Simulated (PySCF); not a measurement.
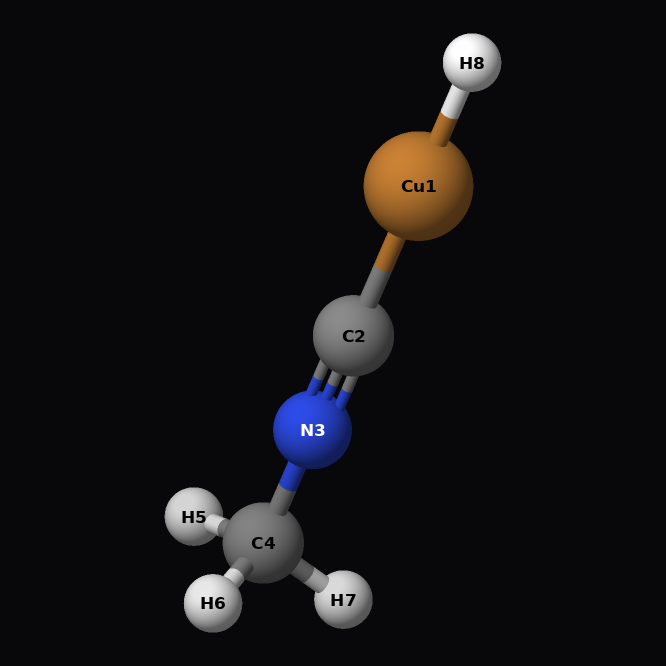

The species is neutral and a spin singlet. The computed structure is the end point of a PBE0-D3(BJ)/def2-SVP optimisation. No frequency run is at hand to confirm it as a minimum.

### Describe the coordination of atom 3.

N3 has 2 neighbours (C2 at 1.17, C4 at 1.41 Å); the arrangement is linear.

### Describe the coordination of atom 1.

Cu1 has 2 neighbours (C2 at 1.86, H8 at 1.53 Å); the arrangement is linear.

### What is the geometry at C4?

C4 has 4 neighbours (N3 at 1.41, H5 at 1.10, H6 at 1.10, H7 at 1.10 Å); the arrangement is tetrahedral.

### How are the neighbours of atom 2 arranged?

C2 has 2 neighbours (Cu1 at 1.86, N3 at 1.17 Å); the arrangement is linear.

Cost: the PBE0-D3(BJ)/def2-SVP geometry optimisation behind this (8 atoms in its input) took 15 s (wall time) on one thread (processor not recorded).
